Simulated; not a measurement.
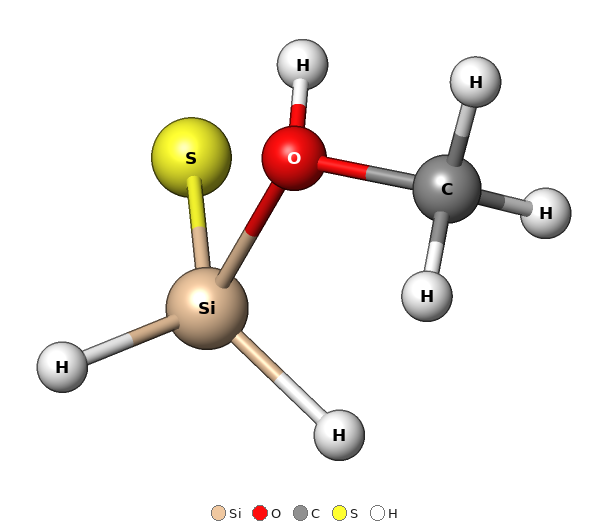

Harmonic vibrations computed with RKS PBE0-D4/def2-TZVP at a stationary point of the same level.

How many imaginary frequencies does it have?

A minimum: no imaginary frequency, and the lowest mode lies at 58 cm⁻¹.

List the wavenumbers.

24 modes: 58, 139, 178, 233, 422, 608, 634, 660, 713, 850, 998, 1022, 1114, 1180, 1340, 1467, 1489, 1495, 2172, 2208, 3076, 3169, 3193, 3533 cm⁻¹.

The PBE0-D4/def2-TZVP vibrational analysis behind this (10 atoms in its input) took 1.8 min of wall time on 4 threads (processor not recorded). The program was a development build.
